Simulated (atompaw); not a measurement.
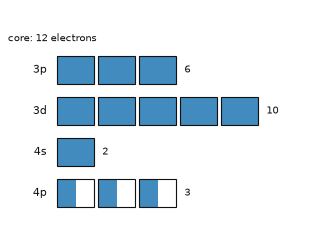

*The valence shells of the reference configuration: a box for each of the 2l + 1 orbitals, shaded by the share of the shell that is filled, with the electron count at the right.*

## Pseudopotential generation, with input and output: As

Arsenic (As, Z = 33), core [Ne] 3s2, reference valence 3p6 3d10 4s2 4p3, valence charge 21. Level asked for: PAW (atompaw) potential, PBEsol, scalar-relativistic, made with atompaw 4.2.0.5.

### Input file
```
As 33
GGA-PBESOL scalarrelativistic loggrid 1500 logderivrange -12 5 426
4 4 3 0 0 0
4 1 3
0 0 0
c
c
c
v
c
v
v
v
2
1.25 1.10 1.15 1.05
y
-0.6
n
n
y
1.9
n
custom polynom2 7 10 vanderbiltortho besselshape
3 1 troulliermartins
1.25
1.20
1.05
1.25
0.70
0.70
```

The lines that ask for output files, and the closing END, are left off the end of the input.

Hardware: 1 CPU thread, shared host.

Command:
```bash
atompaw < As.input > As.log
```

### The program's output
```
 Completed calculations for As (AE)

 Exchange-correlation type: GGA, Perdew-Burke-Ernzerhof modified (PBEsol)

 Radial integration grid is logarithmic
 r0 =   2.5579037E-04 h =   8.4410822E-03   n =      1500 rmax =   8.0000000E+01

 Scalar relativistic calculation

 AEatom converged in  45 iterations
   nz     =  33.00
   delta  =       2.118969498530E-15

 All Electron Orbital energies:
  n  l      occupancy      energy
  1  0      2.0000000E+00 -8.6067294E+02
  2  0      2.0000000E+00 -1.0918668E+02
  3  0      2.0000000E+00 -1.3957821E+01
  4  0      2.0000000E+00 -1.0659701E+00
  2  1      6.0000000E+00 -9.5768371E+01
  3  1      6.0000000E+00 -9.8096178E+00
  4  1      3.0000000E+00 -3.8193963E-01
  3  2      1.0000000E+01 -2.9871918E+00

 Total energy
   Total                    :    -4518.41331192197322

 ---
 Completed calculations for As (SC)

 Exchange-correlation type: GGA, Perdew-Burke-Ernzerhof modified (PBEsol)

 Radial integration grid is logarithmic
 r0 =   2.5579037E-04 h =   8.4410822E-03   n =      1500 rmax =   8.0000000E+01

 Scalar relativistic calculation

 SCatom converged in   2 iterations
   nz     =  33.00
   delta  =       2.204831653101E-17

 Valence Electron Orbital energies:
  n  l      occupancy      energy
   4  0      2.0000000E+00 -1.0659701E+00
   3  1      6.0000000E+00 -9.8096178E+00
   4  1      3.0000000E+00 -3.8193963E-01
   3  2      1.0000000E+01 -2.9871918E+00

 Total energy
   Total                    :    -4518.41331192022426
   Valence                  :     -639.68076026178710

 PAW parameters:
       lmax =            2
         rc =    1.2571081397432471
        irc =         1008
   rc_shape =    1.1075720284830379
    rc_vloc =    1.1553290705381800
    rc_core =    1.0528615751310173
   Vloc: Norm-conserving Troullier-Martins with l= 3;e=   1.0000E+00
   Projector type: improved polynomial pseudization + Vanderbilt ortho.
   Bessel compensation charge shape zeroed at   1.1076E+00

 Number of basis functions     6
 No.   n  nodes  l      Energy         Cp coeff         Occ
  1    4    3    0   -0.1065970E+01  0.1557297E+04  0.2000000E+01
  2  999    4    0   -0.6000000E+00  0.8151764E+03  0.0000000E+00
  3    3    1    1   -0.9809618E+01  0.1901689E+01  0.6000000E+01
  4    4    2    1   -0.3819396E+00 -0.6181992E+01  0.3000000E+01
  5    3    0    2   -0.2987192E+01  0.1759215E+01  0.1000000E+02
  6  999    1    2    0.1900000E+01  0.2594550E+01  0.0000000E+00

 Eigenvalues of overlap operator (in the basis of projectors):
    1       -2.22311870E+03
    2        2.43930403E-04
    3        1.88689050E+00
    4        2.41636309E+00
    5        5.33405336E+05
    6        1.11979637E+07

The overlap operator has at least one negative eigenvalue!
It might be not positive definite...
Program is stopping.
This probably means that your projectors are too similar
or that your PAW basis is incomplete.
Advice: try to change your input parameters (f.i. : reference energies).
```

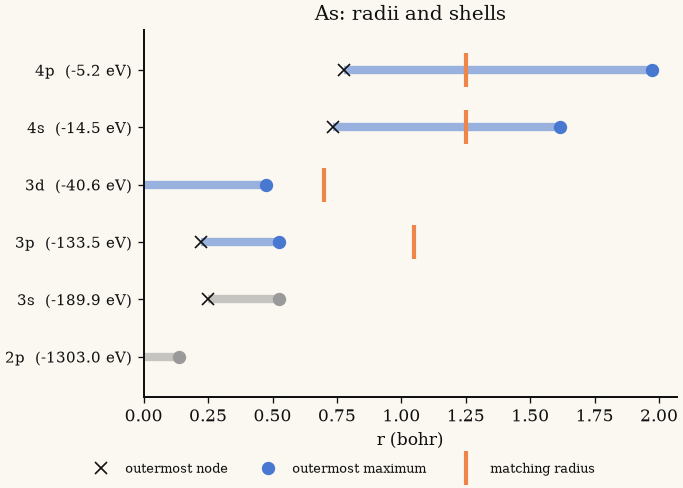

*Outer shells of the all-electron reference atom: each bar runs from the outermost node (or the nucleus) to the outermost maximum of u(r); the tick is the radius chosen for the pseudo-wave. Shells without a tick have no pseudo-wave of their own. Levels, nodes and maxima are from ld1.x, scalar-relativistic.*

- Radii against the shells: 3p: 1.05 bohr, outside the maximum; 3d: 0.70 bohr, outside the maximum; 4s: 1.25 bohr, between node and maximum; 4p: 1.25 bohr, between node and maximum.

### Outcome

| quantity | value |
| --- | --- |
| outcome | ended with an error |
| wall time | 5.3 s |

### What went wrong

The generator stopped with the message “atompaw: The overlap operator has at least one negative eigenvalue!”. In words: the overlap operator built from these waves and projectors is not positive definite.
